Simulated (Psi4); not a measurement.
# MN15/def2-TZVP (density fitting, core potential, sweep point 4) run of CH3Cl2Pb− (SMILES [CH3][Pb-]([Cl])[Cl])

What is the vertical electron affinity of CH3Cl2Pb− at MN15/def2-TZVP (density fitting, core potential, sweep point 4)? 

The calculation is run with Psi4 1.11.

4 further runs of the same task are left out: 4 set aside as unsound or not needed.

### Step 1. The molecule

The species is CH3Cl2Pb− (7 atoms), meant as a singlet with charge -1. As SMILES, `[CH3][Pb-]([Cl])[Cl]`. Geometry: a GFN2-xTB relaxation, a rough one for these elements and not checked as a minimum.

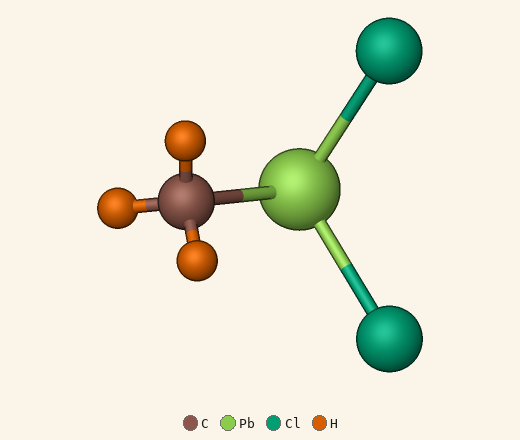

The structure, seen from a chosen angle (carbon brown, lead green, chlorine teal, hydrogen orange).

### Step 2. The energy at MN15/def2-TZVP (density fitting, core potential, sweep point 4)

File calc.dat:

```
memory 1.6 GB

molecule {
  -1 1
  C     -1.95295636    -0.00321253    -0.01948308
  Pb     2.19533263     0.00325033    -1.85758188
  Cl     3.86666311    -3.96213207     0.54613085
  Cl     3.84636745     3.97847820     0.54467576
  H     -3.36847461    -0.27355675    -1.49282695
  H     -2.38300133     1.76387036     0.92823347
  H     -2.20396868    -1.50667864     1.35085182
  units bohr
  symmetry c1
}

set {
  basis def2-TZVP
  reference rks
  puream true
  scf_type df
  dft_radial_points 50
  dft_spherical_points 194
}

energy('mn15')
print_variables()
```

The run is started by

```
$ psi4 -i calc.dat -o calc.out -n 1
```

calc.out (excerpt; [...] marks lines left out):

```text
[...]
    !!!  WARNING: ECP capability is in beta. Please check occupations closely.  !!!
[...]
  Running in c1 symmetry.
[...]
  Nuclear repulsion =  280.760177241920758
[...]
  Multiplicity = 1
[...]
  Nalpha       = 33
  Nbeta        = 33
[...]
    Number of basis functions: 173
[...]
 WARNING: Atomic UHF is not converging! Try casting from a smaller basis or call Rob at CCMST.
   -------------------------
[...]
   @DF-RKS iter   1: -1152.28660083029240   -1.47417e+00   6.04888e-03 DIIS/ADIIS
[...]
   @DF-RKS iter   9: -1152.78444847205947   -8.43561e-08   5.27787e-07 DIIS
[...]
    Orbital Energies [Eh]
    ---------------------
    Doubly Occupied:
       1A   -100.119302     2A   -100.119204     3A     -9.864599
       4A     -8.942322     5A     -8.942223     6A     -6.957592
       7A     -6.957496     8A     -6.953564     9A     -6.953463
      10A     -6.952985    11A     -6.952887    12A     -5.232747
      13A     -3.114067    14A     -3.113222    15A     -3.106848
      16A     -0.713483    17A     -0.707347    18A     -0.704149
      19A     -0.700868    20A     -0.699940    21A     -0.623182
      22A     -0.610775    23A     -0.558321    24A     -0.371577
      25A     -0.276813    26A     -0.274046    27A     -0.192441
      28A     -0.178806    29A     -0.172449    30A     -0.161249
      31A     -0.157818    32A     -0.150027    33A     -0.094558
[...]
  @DF-RKS Final Energy: -1152.78444847205947
   => Energetics <=
    Nuclear Repulsion Energy =            280.7601772419207578
    One-Electron Energy =               -2233.9773381471914036
    Two-Electron Energy =                 845.5190219573651120
    DFT Exchange-Correlation Energy =     -45.0863095241537764
    Empirical Dispersion Energy =           0.0000000000000000
    VV10 Nonlocal Energy =                  0.0000000000000000
    Total Energy =                      -1152.7844484720594664
[...]
 Multipole Moments:
 ------------------------------------------------------------------------------------
     Multipole            Electronic (a.u.)      Nuclear  (a.u.)        Total (a.u.)
 ------------------------------------------------------------------------------------
 L = 1.  Multiply by 2.5417464519 to convert [e a0] to [Debye]
 Dipole X            :         -6.2649070            5.5674189           -0.6974880
 Dipole Y            :         -0.0527768            0.0491352           -0.0036416
 Dipole Z            :        -57.4395405           55.4820960           -1.9574445
 Magnitude           :                                                    2.0780018
[...]
```

Wall time 14 s (1 thread of Intel Xeon Platinum 8259CL at 2.50GHz (Skylake/Cascade Lake), shared host); peak memory 0.94 GiB.

### Step 3. Doublet [CH3Cl2Pb]2− at the same level

File ch3cl2pb.inp:

```
memory 1600 mb

molecule m {
  -2 2
  C     -1.95295636    -0.00321253    -0.01948308
  Pb     2.19533263     0.00325033    -1.85758188
  Cl     3.86666311    -3.96213207     0.54613085
  Cl     3.84636745     3.97847820     0.54467576
  H     -3.36847461    -0.27355675    -1.49282695
  H     -2.38300133     1.76387036     0.92823347
  H     -2.20396868    -1.50667864     1.35085182
  units bohr
  symmetry c1
}

set {
  basis def2-TZVP
  reference uks
  puream true
  scf_type df
  dft_radial_points 50
  dft_spherical_points 194
  maxiter 100
}

e_tot, wfn = energy('mn15', return_wfn=True)
```

The run is started by

```
$ psi4 -n 1 ch3cl2pb.inp ch3cl2pb.out
```

ch3cl2pb.out (excerpt; [...] marks lines left out):

```text
[...]
  Running in c1 symmetry.
[...]
  Nuclear repulsion =  280.760177241920758
[...]
  Multiplicity = 2
[...]
  Nalpha       = 34
  Nbeta        = 33
[...]
    Number of basis functions: 173
[...]
   @DF-UKS iter   1: -1151.91834700383720   -1.10592e+00   6.75942e-03 DIIS/ADIIS
[...]
   @DF-UKS iter  10: -1152.61648706433380   -5.55190e-07   8.72179e-07 DIIS
[...]
   @S^2 Observed:                7.523239462E-01
[...]
    Orbital Energies [Eh]
    ---------------------
    Alpha Occupied:
       1A    -99.946175     2A    -99.946138     3A     -9.706582
       4A     -8.770031     5A     -8.770006     6A     -6.783880
       7A     -6.783835     8A     -6.781483     9A     -6.781457
      10A     -6.781421    11A     -6.781406    12A     -5.030896
      13A     -2.914429    14A     -2.908268    15A     -2.907338
      16A     -0.514818    17A     -0.512398    18A     -0.504087
      19A     -0.502525    20A     -0.499930    21A     -0.454464
      22A     -0.442005    23A     -0.401481    24A     -0.193607
      25A     -0.121660    26A     -0.120927    27A     -0.027273
      28A     -0.014700    29A     -0.008291    30A      0.002376
      31A      0.004166    32A      0.014185    33A      0.072497
      34A      0.210435
[...]
  @DF-UKS Final Energy: -1152.61648706433380
   => Energetics <=
    Nuclear Repulsion Energy =            280.7601772419207578
    One-Electron Energy =               -2245.4451778218490290
    Two-Electron Energy =                 857.2876984527995319
    DFT Exchange-Correlation Energy =     -45.2191849372049930
    Empirical Dispersion Energy =           0.0000000000000000
    VV10 Nonlocal Energy =                  0.0000000000000000
    Total Energy =                      -1152.6164870643337963
[...]
 Multipole Moments:
 ------------------------------------------------------------------------------------
     Multipole            Electronic (a.u.)      Nuclear  (a.u.)        Total (a.u.)
 ------------------------------------------------------------------------------------
 L = 1.  Multiply by 2.5417464519 to convert [e a0] to [Debye]
 Dipole X            :         -5.7939782            5.5674189           -0.2265592
 Dipole Y            :         -0.0598605            0.0491352           -0.0107253
 Dipole Z            :        -56.8503954           55.4820960           -1.3682994
 Magnitude           :                                                    1.3869705
[...]
```

It took 21 s on 1 thread of Intel Xeon Platinum 8259CL at 2.50GHz (Skylake/Cascade Lake), shared host; peak memory 0.94 GiB.

### Step 4. What came out

At MN15/def2-TZVP (density fitting, core potential, sweep point 4):

```
                                                                quantity           value
                                         singlet CH3Cl2Pb−: total energy  -1152.78445 Eh
                                          singlet CH3Cl2Pb−: HOMO energy        -2.57 eV
                                          singlet CH3Cl2Pb−: LUMO energy         3.60 eV
singlet CH3Cl2Pb−: HOMO–LUMO gap (to an unbound level, set by the basis)         6.17 eV
                                      doublet [CH3Cl2Pb]2−: total energy  -1152.61649 Eh
                doublet [CH3Cl2Pb]2−: HOMO energy (highest over α and β)         5.73 eV
                 doublet [CH3Cl2Pb]2−: LUMO energy (lowest over α and β)         8.27 eV
                                              doublet [CH3Cl2Pb]2−: ⟨S²⟩           0.752
                     vertical electron affinity (to the doublet dianion)       -4.570 eV
```

In words: The dianion lies 4.57 eV (105 kcal/mol) above the anion: the electron isn't bound at this level, and such a value depends on the basis. Without diffuse functions anions come out too high. The HOMO (doublet [CH3Cl2Pb]2−) lies at positive energy, 5.73 eV; only total energies tell whether the electron is bound.
